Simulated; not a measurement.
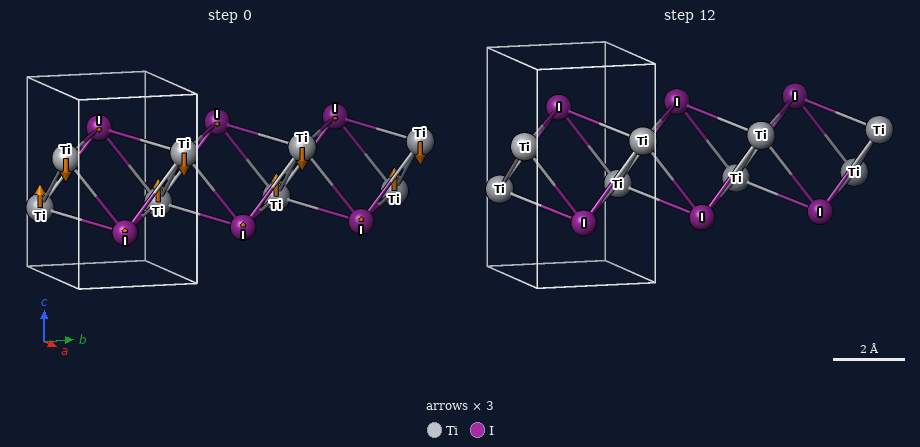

The structure of solid TiI (built on the AuCd (B19)_51 type) before (left) and after (right) a relaxation, at one scale. The orange arrows give the displacements (the part carried along by the change of the cell is left out), magnified 3 times.

The picture is a ball-and-stick view of the cell of the calculation, repeated 1 × 3 × 1 with one cell outlined, seen slightly off an axis.

Case: AuCd (B19) type (Pmma, No. 51).

Theory: DFT PBE, scalar-relativistic, plane waves, PAW.

Input
```yaml
crystal:
  lattice:
    - [4.7195500992, 0.0, 0.0]
    - [0.0, 3.5404248763, 0.0]
    - [0.0, 0.0, 5.4437613446]
  atoms:
    - { symbol: Ti, position: [0.75, 0.0, 0.6602476548] }
    - { symbol: Ti, position: [0.25, 0.0, 0.3397523452] }
    - { symbol: I, position: [0.75, 0.5, 0.2521734668] }
    - { symbol: I, position: [0.25, 0.5, 0.7478265332] }
basis:
  ecutwfc: 420
kpoints:
  mp_grid: { grid: [10, 14, 8] }
hamiltonian:
  xc: pbe
scf:
  occupations: { method: gaussian, width: 0.1 }
output:
  forces: true
  stress: true
  eigenvalues: true
  write_density: true
  write_potential: true
  elf: true
  volumetric_format: npy
relax:
  adjacent_minimum: "off"
  f_tol: 0.01
  max_steps: 80
  cell: { stress_tol: 0.05 }
```

Run as
```bash
dft run input.yaml --threads 1 --pin off --max-ram 2560MiB --backend cpu --events-out ev --progress --plain --runs-dir out
```

> What changed between the two?

The largest moves relative to the cell, 0.24 Å, are those of Ti1 and Ti2. Ti1 goes along −c. Largest moves by element: Ti 0.24 Å, I 0.05 Å. The drawn cell changes as follows: a 4.720 → 4.564 Å (−3.3 %), b 3.540 → 3.543 Å (+0.1 %), c 5.444 → 6.293 Å (+15.6 %); the volume changes by +11.9 %. Near-neighbour distances that change, for instance: Ti1–Ti2 2.935 → 2.754 Å, Ti1–I3 2.841 → 2.885 Å, Ti1–I4 2.988 → 2.981 Å. Bond angles that change, for instance: Ti2–I3–Ti2 161.6° → 151.5°, Ti1–I3–Ti2 60.4° → 56.0°, Ti1–I3–Ti2 104.1° → 99.8°. The space group stays Pmma (No. 51). The energy falls by 14.7 meV per atom in 9 accepted moves (12 points after the start). Largest force component: 0.089 eV/Å at the start, 0.0046 eV/Å at the end. The pressure goes from 0.28 to −0.03 GPa. The line search rejected the trial step at point 1 of the run, counted from 0. The SCF was repeated twice at an unchanged geometry on a basis and grid sized afresh for the cell, which shifted the energy by 1.5 meV per atom at most.

Timing: the PBE cell relaxation behind this (4 atoms in its input) took 11 min on one thread of Arm Neoverse V1, with a peak memory of 0.82 GiB. The host was shared, and the program was a development build.
